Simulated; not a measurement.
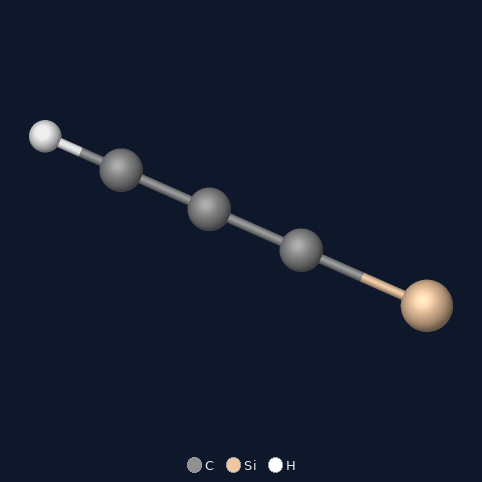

Rendered structure (ball-and-stick style).

Charge +1, singlet. The geometry was computed by an optimisation with PBE0-D4/def2-TZVP. No frequency run is at hand to confirm it as a minimum.

Give the formula.

Answer. C₃HSi⁺, 5 atoms: 3 carbon, 1 hydrogen and 1 silicon.

How many sets of symmetry-equivalent atoms are there?

Answer. 5: 1 C, 1 C, 1 C, 1 Si, 1 H.

Timing: the PBE0-D4/def2-TZVP run behind this (5 atoms in its input) took 1.8 min (wall time) on 2 threads of AMD EPYC 7B13. The host was shared, so the time is rough. The program was a development build.
